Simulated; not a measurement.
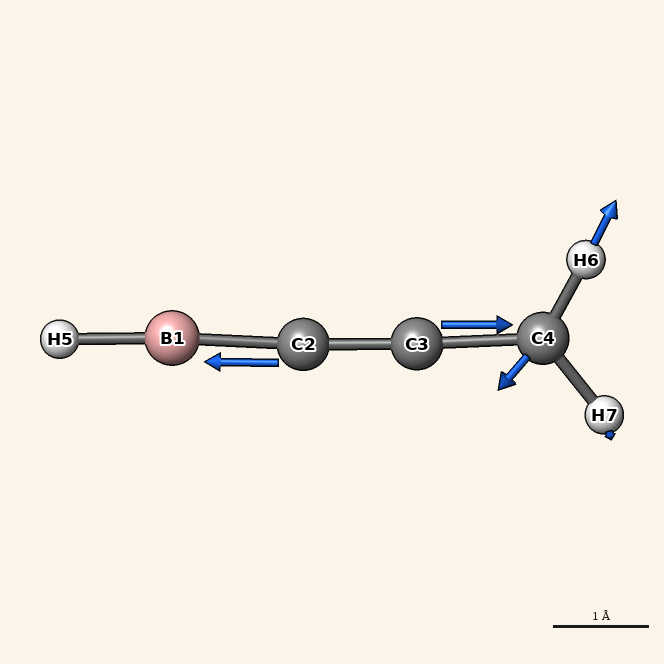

Arrows show the forces on the atoms, 0.1 Å of arrow for 1 eV/Å; forces under a tenth of the largest aren't drawn. Level of theory: PBE-D4/def2-TZVPP.

> Along which bond is the force strongest?

C2–C3, now 1.201 Å: the forces push its atoms apart, so a first step downhill lengthens it.

List the force components in the frame of the picture (x right, y up, z towards the viewer), in eV/Å.

```
atom     Fx     Fy     Fz
  B1   0.53  −0.32  −0.13
  C2  −7.98   0.12  −0.01
  C3   7.69   0.00   0.04
  C4  −3.18  −3.69  −1.01
  H5   0.28   0.12   0.04
  H6   2.40   4.73   1.33
  H7   0.27  −0.97  −0.26
```

The PBE-D4/def2-TZVPP run behind this (7 atoms in its input) took 1 s (wall time) on 4 threads (processor not recorded). The program was a development build.
